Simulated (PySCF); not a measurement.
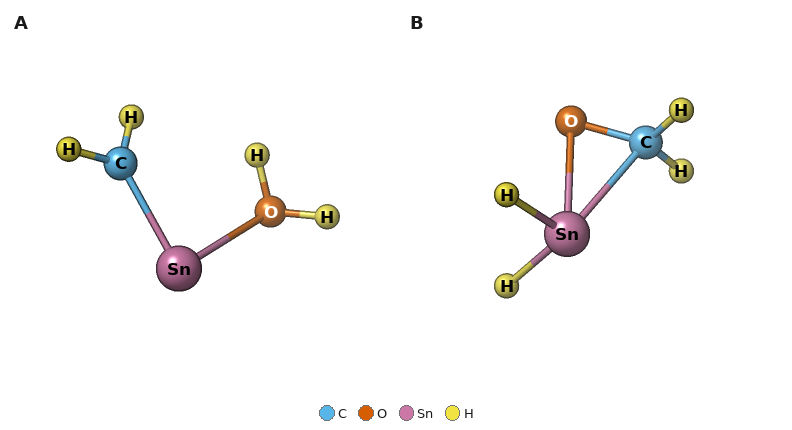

2 stationary structures of one formula. Geometries: PBE0-D4/def2-TZVP. Electronic energies: PBE0-D4/def2-TZVP (PySCF 2.14.0), without zero-point energy. No frequency run is at hand to confirm each as a minimum. Each is one conformer, not always the lowest.

Which is lowest in energy, and by how much?

A is lowest (C1); B lies 57.4 kJ/mol above it (Cs).

Give E(B) − E(A) in kJ/mol at these levels too: PBE0-D4/def2-TZVP; RHF-CCSD(T) (frozen core)/def2-TZVPP; PBE0-D4/def2-TZVPP; r2SCAN-D4/def2-TZVPP; B3LYP-D4/def2-TZVPP; ωB97M-V/def2-TZVPP; PBE-D4/def2-TZVPP.

```csv
level,E(B) − E(A) (kJ/mol)
PBE0-D4/def2-TZVP,+57.4
RHF-CCSD(T) (frozen core)/def2-TZVPP,+81.3
PBE0-D4/def2-TZVPP,+64.4
r2SCAN-D4/def2-TZVPP,+53.9
B3LYP-D4/def2-TZVPP,+74.3
ωB97M-V/def2-TZVPP,+77.7
PBE-D4/def2-TZVPP,+56.9
```

Timing: 14 timed runs behind this (inputs of 7 atoms) took 8.8 s to 4.9 min of wall time each (median 18 s), on 2 threads of Intel Xeon at 2.6 GHz. The hosts were shared, so the times are rough.
